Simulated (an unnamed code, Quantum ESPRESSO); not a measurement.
# VN(001), 4 layers against a metal electrode: the electrode's level over the Fermi level at a withheld member of a series

**Set-up.** Quantum ESPRESSO 7.5, PBE, GBRV ultrasoft. The slab is relaxed neutral, then held. ESM with bc3: vacuum below and a metal electrode about 6 Å above the top atoms. Cold smearing of 0.02 Ry. Charges are set per cell from the starting area. The slabs take the lattice constants of the bulk relaxed by the same program. The series steps the charge of the slab (positive: electrons removed).

| charge of the slab | electrode's level over the Fermi level (eV) |
| --- | --- |
| 1 ×10¹³ e/cm² | 4.664 |
| 2 ×10¹³ e/cm² | 5.513 |
| 3 ×10¹³ e/cm² | 6.370 |
| 4.5 ×10¹³ e/cm² | 7.665 |
| 6 ×10¹³ e/cm² | 8.973 |
| 7 ×10¹³ e/cm² | 9.850 |

**Question.** What is the electrode's level over the Fermi level at 8 ×10¹³ e/cm²?

By hand: The rows at 6 ×10¹³ e/cm² and 7 ×10¹³ e/cm² give a slope of (9.850 − (8.973))/(7 − (6)) = 0.877, so a straight line gives 10.727 eV. A parabola through these and the row at 4.5 ×10¹³ e/cm² gives 10.731 eV.

What the calculation gave: 10.731 eV. The line misses by −0.004 and the parabola by 0.000 eV. Both misses are under 5 % of the step from the nearer row.

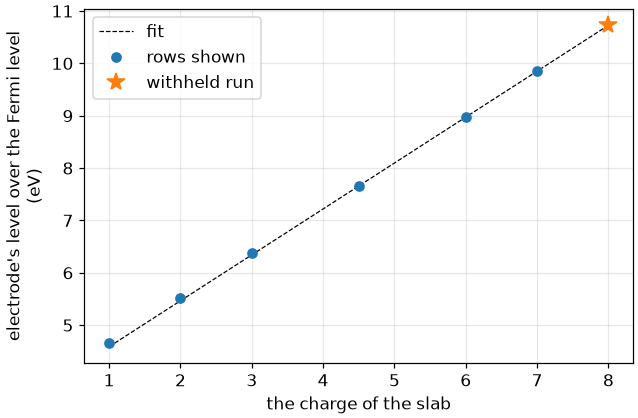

The rows shown, the fit and the withheld run.

**Limits.** Vacuum fills the gap; ions don't answer the charge; added electrons can spill towards the electrode at the most negative charges. Members without a usable value, or on the other side of zero field or charge, are not listed.

Measured cost of this study's runs, whether or not they are used above (Quantum ESPRESSO's pw.x, SCF, PBE, VN, 8 atoms, k-mesh 10×10×1, cutoff 40 Ry): 10 runs, 2.4 to 3.4 min each, on 4 MPI ranks of Arm Neoverse V1, shared host.
